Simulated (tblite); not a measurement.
## Run report: C6H5B2, geometry relaxation

- system: C6H5B2, multiplicity 2
- method: GFN2-xTB geometry optimisation, gas phase (tblite 0.8.0)

It belongs to a series of runs on one base structure; here: H removed from B.

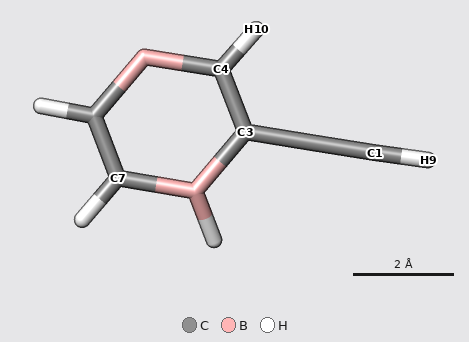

**Figure 1.** The structure as given in the input (stick view, seen on its broad side; atoms are numbered from 1 in the order of the input). Bond lengths as drawn: B–C 1.57 to 1.58 Å, B–H 1.18 Å, C–C 1.22 to 1.42 Å and C–H 1.07 to 1.10 Å.

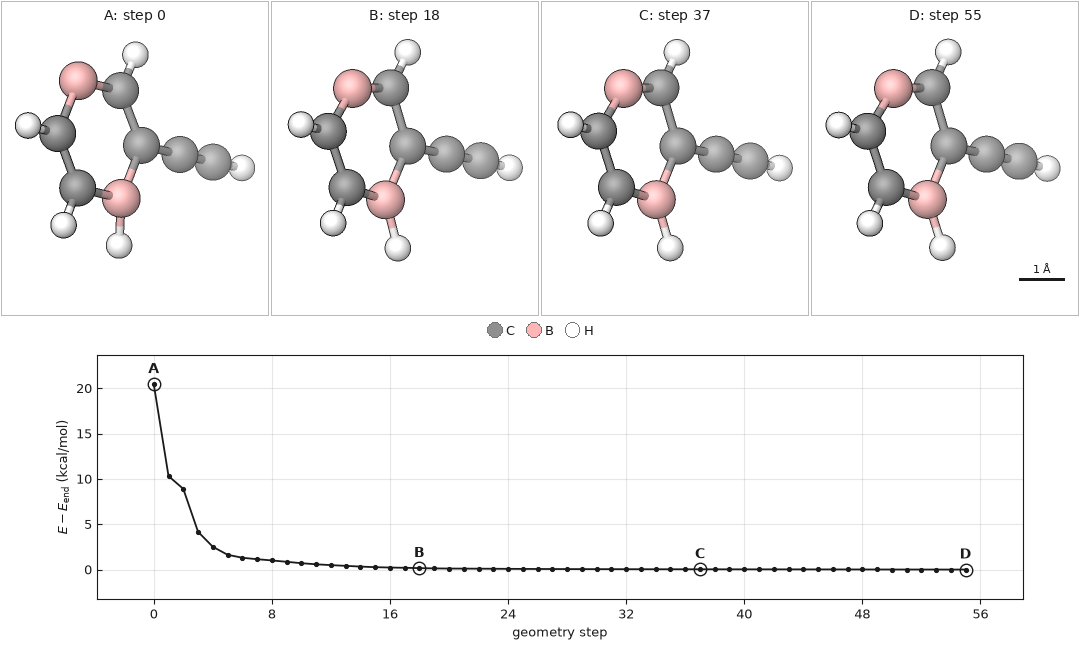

**Figure 2.** Frames of the relaxation (ball-and-stick view, seen at a tilt) above the curves, on which the letters mark them (steps are counted from 0).

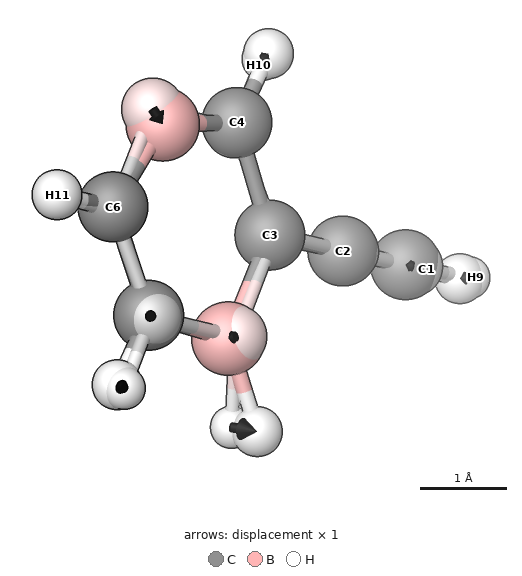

**Figure 3.** Start (faint) and end (solid) with the displacements as black arrows, at true length (ball-and-stick view, seen at a tilt). The two geometries are laid on each other by the best rigid fit. The atom that moves furthest after the best rigid fit is H13 (0.35 Å). Largest moves by element: H 0.35 Å, B 0.22 Å, C 0.10 Å. Among the contacts that change: C4–B5 1.568 → 1.441 Å, B5–C6 1.565 → 1.460 Å, C3–C4 1.354 → 1.405 Å, C7–B8 1.583 → 1.535 Å. Among the angles that change: C4–B5–C6 121.3° → 139.2°, C3–C4–B5 120.3° → 108.8°, B5–C6–H11 119.8° → 130.8°. Over 55 geometry steps the energy falls by 20.4 kcal/mol. Largest force component: 3.8 eV/Å at the start, 0.006 eV/Å at the end. (Atoms are counted from 1 in the order of the input.)

The input and output of the run follow.

Input:
```
{"job": {"kind": "relax", "xc": "GFN2-xTB", "basis": "xTB"}, "charge": 0, "multiplicity": 2}
C      3.293700    -0.563600     0.039900
C      2.105800    -0.276100     0.049800
C      0.724100     0.063500     0.064900
C      0.337100     1.357600     0.153600
B     -1.186800     1.728100     0.171800
C     -2.293500     0.628200     0.047500
C     -1.917600    -0.655200    -0.054800
B     -0.383100    -1.042800    -0.049600
H      4.342700    -0.796000     0.026800
H      1.109300     2.099000     0.244900
H     -3.338800     0.913700     0.052100
H     -2.700900    -1.430900    -0.129300
H     -0.096400    -2.025100    -0.635100
```

The first line tells a small driver script what to run in tblite; the rest is the geometry in Å.

Command:
```bash
OMP_NUM_THREADS=1 python <driver script> task.json out
```

What the program printed:
```
step      E/eV     max force
  0    -479.74241    4.151
  1    -480.18201    2.815
  2    -480.24313    5.279
  3    -480.44838    1.396
  4    -480.52014    0.880
  5    -480.55837    0.509
  6    -480.57270    0.231
  7    -480.57966    0.202
  8    -480.58550    0.249
  9    -480.59204    0.257
 10    -480.59871    0.279
 11    -480.60399    0.181
 12    -480.60796    0.190
 13    -480.61141    0.180
 14    -480.61491    0.149
 15    -480.61774    0.136
 16    -480.61944    0.103
 17    -480.62077    0.090
 18    -480.62228    0.097
 19    -480.62360    0.090
 20    -480.62432    0.056
 21    -480.62464    0.049
 22    -480.62491    0.051
 23    -480.62528    0.058
 24    -480.62572    0.066
 25    -480.62610    0.059
 26    -480.62639    0.050
 27    -480.62663    0.046
 28    -480.62685    0.039
 29    -480.62704    0.036
 30    -480.62718    0.036
 31    -480.62730    0.032
 32    -480.62743    0.037
 33    -480.62755    0.029
 34    -480.62764    0.023
 35    -480.62770    0.024
 36    -480.62775    0.022
 37    -480.62783    0.026
 38    -480.62794    0.027
 39    -480.62803    0.023
 40    -480.62809    0.020
 41    -480.62813    0.019
 42    -480.62819    0.021
 43    -480.62827    0.025
 44    -480.62836    0.024
 45    -480.62845    0.029
 46    -480.62852    0.027
 47    -480.62860    0.031
 48    -480.62872    0.034
 49    -480.62884    0.028
 50    -480.62892    0.017
 51    -480.62897    0.017
 52    -480.62901    0.023
 53    -480.62908    0.025
 54    -480.62914    0.019
 55    -480.62916    0.008
```

Trajectory as extended XYZ (Å, eV, eV/Å), 8 of the 56 frames kept, from step=0 to step=55:
```
13
Properties=species:S:1:pos:R:3:forces:R:3 step=0 energy=-479.74241
C     3.2937   -0.5636    0.0399   -0.9840   0.3290   0.0090
C     2.1058   -0.2761    0.0498    1.1360  -0.1230   0.0290
C     0.7241    0.0635    0.0649   -0.2670  -1.9630   0.1760
C     0.3371    1.3576    0.1536   -2.6780   2.6940   0.2520
B    -1.1868    1.7281    0.1718    1.6410  -3.8080  -0.1900
C    -2.2935    0.6282    0.0475    0.5070   3.4030   0.2720
C    -1.9176   -0.6552   -0.0548    1.4900  -1.3590   0.3670
B    -0.3831   -1.0428   -0.0496   -0.5310   0.1860  -1.2620
H     4.3427   -0.7960    0.0268   -0.9130   0.1350   0.0050
H     1.1093    2.0990    0.2449    0.3090   0.3830  -0.0720
H    -3.3388    0.9137    0.0521   -0.2000  -0.1640  -0.0860
H    -2.7009   -1.4309   -0.1293    0.4340   0.5050   0.0280
H    -0.0964   -2.0251   -0.6351    0.0570  -0.2190   0.4720
13
Properties=species:S:1:pos:R:3:forces:R:3 step=8 energy=-480.58550
C     3.2391   -0.5367    0.0424   -0.1670   0.0590   0.0110
C     2.0655   -0.2596    0.0580    0.0850  -0.0890  -0.0380
C     0.6993    0.0450    0.0607   -0.1170   0.1940  -0.1030
C     0.3398    1.3981    0.1798   -0.0170   0.0820  -0.0130
B    -1.0987    1.5144    0.1612   -0.0060   0.1070   0.0380
C    -2.2904    0.6799    0.0655    0.0250  -0.0140  -0.0160
C    -1.8606   -0.6311   -0.0446   -0.0930   0.0630  -0.1310
B    -0.3841   -1.0313   -0.1703   -0.0530  -0.0450  -0.0350
H     4.2545   -0.7834    0.0267    0.1570  -0.0420   0.0080
H     1.1175    2.1473    0.2455   -0.0110  -0.0570   0.0750
H    -3.3485    0.9166    0.0534    0.1520  -0.0290   0.0860
H    -2.6499   -1.3712   -0.1193    0.0100  -0.0780  -0.0140
H    -0.0879   -2.0876   -0.5769    0.0370  -0.1520   0.1320
13
Properties=species:S:1:pos:R:3:forces:R:3 step=16 energy=-480.61944
C     3.2179   -0.5223    0.0430   -0.0180  -0.0070  -0.0300
C     2.0420   -0.2564    0.0191    0.0480  -0.0040  -0.0310
C     0.6785    0.0648   -0.0006    0.0190   0.0470  -0.0490
C     0.3399    1.4189    0.1697    0.0150   0.0080   0.0540
B    -1.0949    1.5388    0.1707    0.0100  -0.0230  -0.0550
C    -2.2645    0.6736    0.0560   -0.0630   0.0260   0.0770
C    -1.8614   -0.6372   -0.1031   -0.0260   0.0420  -0.0230
B    -0.3876   -1.0356   -0.2169    0.0260  -0.0350   0.0870
H     4.2325   -0.7860    0.0401    0.0370  -0.0060   0.0230
H     1.1304    2.1432    0.2990    0.0180  -0.0060  -0.0050
H    -3.3144    0.9171    0.1134   -0.0750  -0.0060   0.0010
H    -2.6497   -1.3813   -0.1478   -0.0280   0.0050  -0.0660
H    -0.0730   -2.1372   -0.4604    0.0370  -0.0420   0.0160
13
Properties=species:S:1:pos:R:3:forces:R:3 step=24 energy=-480.62572
C     3.2229   -0.5261    0.0269   -0.0330   0.0060  -0.0020
C     2.0481   -0.2537   -0.0065    0.0220   0.0010   0.0200
C     0.6821    0.0679   -0.0151    0.0280   0.0120  -0.0170
C     0.3397    1.4188    0.1737    0.0090  -0.0230   0.0080
B    -1.0974    1.5337    0.1678    0.0220   0.0050   0.0370
C    -2.2747    0.6756    0.0708    0.0130   0.0180   0.0020
C    -1.8643   -0.6308   -0.1111    0.0060   0.0120  -0.0340
B    -0.3882   -1.0362   -0.2070    0.0560  -0.0050   0.0350
H     4.2393   -0.7885    0.0526   -0.0290   0.0060  -0.0160
H     1.1321    2.1421    0.3072   -0.0340  -0.0120  -0.0230
H    -3.3274    0.9131    0.1271   -0.0080   0.0020  -0.0070
H    -2.6533   -1.3707   -0.1904   -0.0280  -0.0290  -0.0150
H    -0.0633   -2.1448   -0.4139   -0.0240   0.0070   0.0140
13
Properties=species:S:1:pos:R:3:forces:R:3 step=31 energy=-480.62730
C     3.2256   -0.5272    0.0188   -0.0150   0.0050   0.0080
C     2.0516   -0.2522   -0.0086    0.0080   0.0010  -0.0070
C     0.6858    0.0676   -0.0166    0.0020   0.0030   0.0320
C     0.3385    1.4155    0.1769    0.0050   0.0080   0.0020
B    -1.0981    1.5301    0.1907    0.0030   0.0170  -0.0040
C    -2.2758    0.6765    0.0750    0.0000   0.0040  -0.0010
C    -1.8626   -0.6268   -0.1230   -0.0010  -0.0080   0.0170
B    -0.3859   -1.0361   -0.1968    0.0190  -0.0090  -0.0120
H     4.2413   -0.7901    0.0472   -0.0100   0.0020  -0.0190
H     1.1245    2.1465    0.2969    0.0160  -0.0040   0.0000
H    -3.3288    0.9124    0.1250   -0.0150   0.0060  -0.0070
H    -2.6510   -1.3661   -0.2186   -0.0170  -0.0170  -0.0180
H    -0.0694   -2.1496   -0.3846    0.0040  -0.0100   0.0080
13
Properties=species:S:1:pos:R:3:forces:R:3 step=39 energy=-480.62803
C     3.2231   -0.5249    0.0176    0.0020  -0.0030  -0.0150
C     2.0488   -0.2516   -0.0049    0.0050   0.0040   0.0050
C     0.6837    0.0681   -0.0034   -0.0080  -0.0130   0.0050
C     0.3390    1.4175    0.1842   -0.0010   0.0020  -0.0060
B    -1.0975    1.5313    0.1972   -0.0050  -0.0030   0.0040
C    -2.2739    0.6754    0.0757   -0.0060  -0.0050  -0.0190
C    -1.8635   -0.6287   -0.1243    0.0090  -0.0040  -0.0040
B    -0.3855   -1.0375   -0.1860   -0.0040  -0.0190   0.0010
H     4.2382   -0.7893    0.0258    0.0080   0.0000  -0.0030
H     1.1291    2.1454    0.2932    0.0070   0.0120   0.0180
H    -3.3271    0.9134    0.1141   -0.0130   0.0090  -0.0020
H    -2.6521   -1.3664   -0.2398    0.0040   0.0130   0.0100
H    -0.0668   -2.1520   -0.3673    0.0020   0.0060   0.0070
13
Properties=species:S:1:pos:R:3:forces:R:3 step=47 energy=-480.62860
C     3.2226   -0.5253    0.0019    0.0030   0.0010   0.0060
C     2.0480   -0.2527    0.0052    0.0070   0.0060  -0.0120
C     0.6829    0.0666    0.0124   -0.0090  -0.0140  -0.0080
C     0.3388    1.4171    0.1933   -0.0040  -0.0050   0.0190
B    -1.0977    1.5303    0.1980   -0.0060   0.0080  -0.0090
C    -2.2744    0.6768    0.0636    0.0010  -0.0110   0.0060
C    -1.8642   -0.6288   -0.1282    0.0130  -0.0050   0.0030
B    -0.3854   -1.0400   -0.1723   -0.0070  -0.0150  -0.0130
H     4.2387   -0.7862   -0.0002    0.0080  -0.0040  -0.0050
H     1.1288    2.1444    0.3071    0.0050   0.0120   0.0070
H    -3.3275    0.9170    0.0957   -0.0060   0.0040  -0.0130
H    -2.6547   -1.3641   -0.2473    0.0150   0.0050   0.0070
H    -0.0603   -2.1546   -0.3469   -0.0210   0.0190   0.0130
13
Properties=species:S:1:pos:R:3:forces:R:3 step=55 energy=-480.62916
C     3.2243   -0.5246   -0.0114    0.0030   0.0020  -0.0020
C     2.0498   -0.2520    0.0037    0.0000   0.0050   0.0020
C     0.6839    0.0654    0.0219    0.0010   0.0000  -0.0030
C     0.3377    1.4146    0.2096    0.0010  -0.0020   0.0000
B    -1.0990    1.5308    0.1970    0.0020   0.0000   0.0030
C    -2.2753    0.6786    0.0514    0.0010   0.0030   0.0030
C    -1.8623   -0.6274   -0.1310   -0.0060   0.0010   0.0040
B    -0.3847   -1.0410   -0.1608   -0.0060   0.0040   0.0000
H     4.2407   -0.7846   -0.0296   -0.0020  -0.0010   0.0010
H     1.1259    2.1433    0.3309    0.0000  -0.0030   0.0000
H    -3.3288    0.9200    0.0690    0.0050  -0.0020  -0.0060
H    -2.6509   -1.3637   -0.2527   -0.0010  -0.0020   0.0000
H    -0.0658   -2.1589   -0.3158    0.0040  -0.0040  -0.0010
```

Results in brief:

| quantity | value |
| --- | --- |
| outcome | converged |
| total energy | −480.6292 eV |
| hardware | 1 CPU thread, shared host |
| peak memory | 0.18 GiB |

Cost: the GFN2-xTB geometry optimisation behind this (13 atoms in its input) took 0.28 s on one thread of Arm Neoverse V1. The machine was shared with other jobs.
